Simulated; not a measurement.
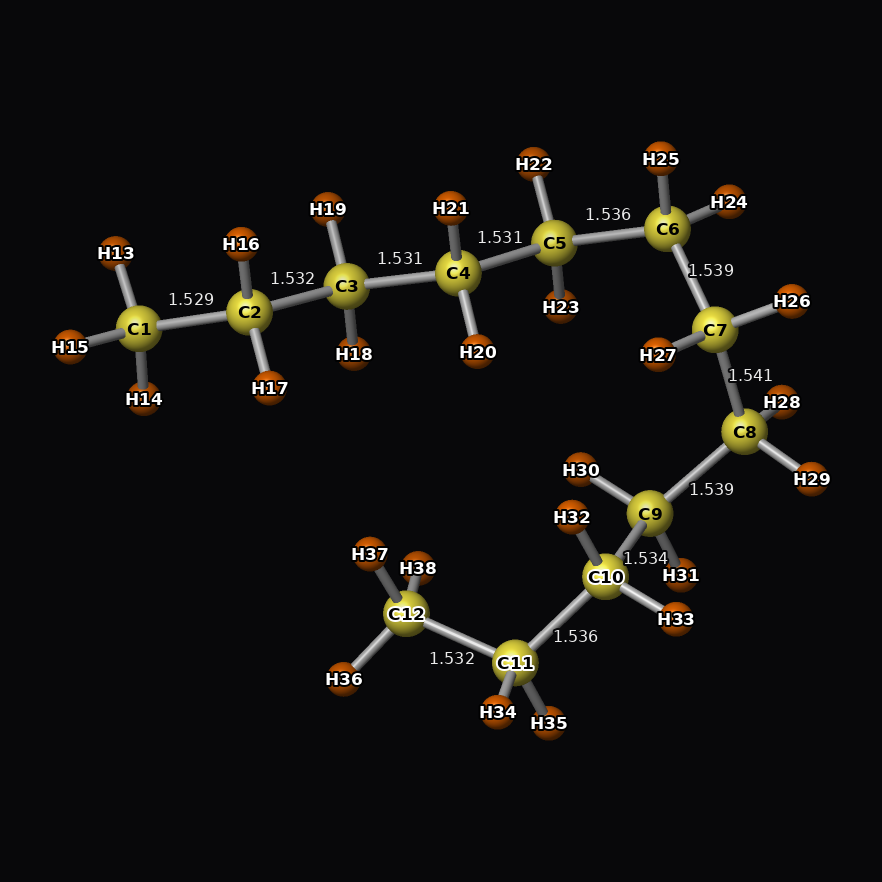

The numbers beside the sticks are distances in Å. Sticks don't show bond order. The computed structure is the end point of a PBE-D4/def2-SVP optimisation. No frequency run is at hand to confirm it as a minimum.

### Which of the marked bonds are single, double, triple or aromatic?

C1–C2 single; C2–C3 single; C3–C4 single; C4–C5 single; C5–C6 single; C6–C7 single; C7–C8 single; C8–C9 single; C9–C10 single; C10–C11 single; C11–C12 single.

### Write the SMILES.

CCCCCCCCCCCC

Run time: the run behind this (38 atoms in its input) took 21 s of wall time on one NVIDIA H100 GPU, with 11 threads of AMD EPYC 7R13. The host was shared, and the program was a development build.
